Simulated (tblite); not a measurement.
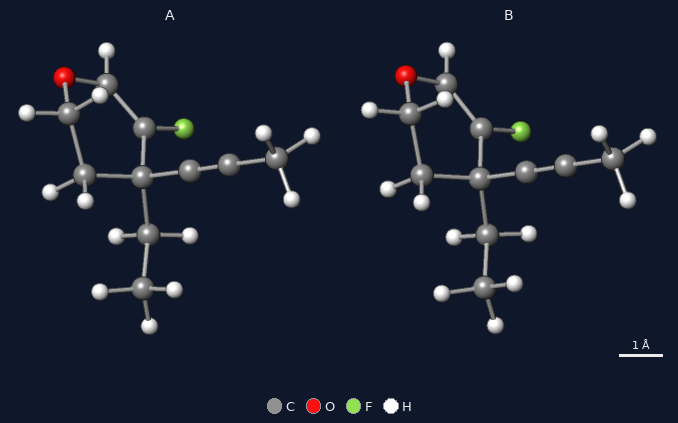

Two geometries of C$_{10}$H$_{13}$FO, drawn at one scale. One is the start of a relaxation, the other its converged end. Style: ball-and-stick. Shown at a tilt.

Computed with GFN2-xTB geometry optimisation, gas phase (tblite). 

Which one is relaxed?

Structure B is the relaxed one. The largest move after the best rigid fit is that of an H atom, 0.18 Å. Largest moves by element: H 0.18 Å, O 0.10 Å, F 0.08 Å, C 0.08 Å. Among the contacts that change: C–C 1.486 → 1.460 Å, C–C 1.468 → 1.446 Å, C–C 1.343 → 1.327 Å, C–H 1.084 → 1.099 Å. Bond angles that change, for instance: C–C–F 119.4° → 116.4°, C–C–C 108.9° → 106.0°, C–C–C 115.7° → 113.0°. After 58 geometry steps the energy has fallen by 11.2 kJ/mol. Cost: 1.2 s on 2 threads of Intel(R) Xeon(R) Processor @ 2.70GHz, on a shared host.
